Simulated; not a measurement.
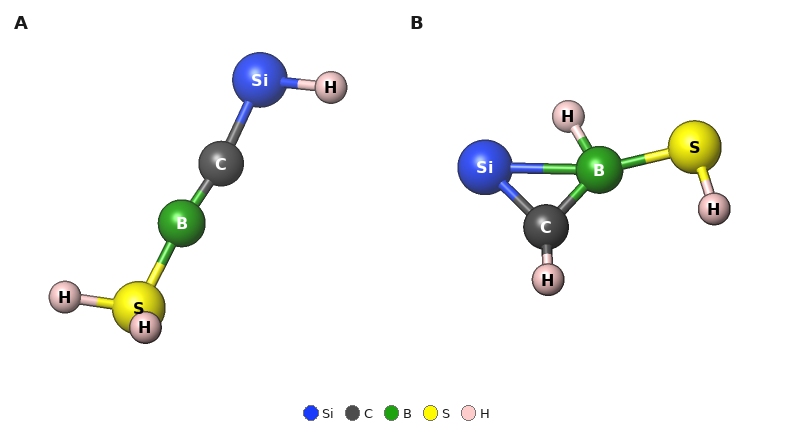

2 stationary structures of one formula. Geometries: PBE0-D4/def2-TZVP. Electronic energies: PBE0-D4/def2-TZVPP, without zero-point energy. No frequency run is at hand to confirm each as a minimum. Each is one conformer, not always the lowest.

Question: Which is lowest in energy, and by how much?

Answer: B is lowest (Cs); A lies 99.4 kcal/mol above it.

Give E(B) − E(A) in kcal/mol at these levels too: RHF-CCSD(T) (frozen core)/def2-TZVPP; PBE0-D4/def2-TZVPP; B3LYP-D4/def2-TZVPP; PBE0-D4/def2-TZVP; ωB97M-V/def2-TZVPP; r2SCAN-D4/def2-TZVPP; PBE-D4/def2-TZVPP.

```
                               level  E(B) − E(A) (kcal/mol)
RHF-CCSD(T) (frozen core)/def2-TZVPP                   −98.9
                  PBE0-D4/def2-TZVPP                   −99.4
                 B3LYP-D4/def2-TZVPP                   −93.3
                   PBE0-D4/def2-TZVP                   −99.4
                  ωB97M-V/def2-TZVPP                  −103.1
                r2SCAN-D4/def2-TZVPP                   −95.0
                   PBE-D4/def2-TZVPP                   −92.0
```

Timing: 14 timed runs behind this (inputs of 7 atoms) took 1.2 to 20 s of wall time each (median 2.2 s), on 2 threads of Intel Xeon 6975P-C. For example: PBE-D4/def2-TZVPP (2 runs), 1.2 to 1.4 s each; PBE0-D4/def2-TZVP (2 runs), 14 to 20 s each. This isn't a like-for-like benchmark. The hosts were shared, and the program was a development build.
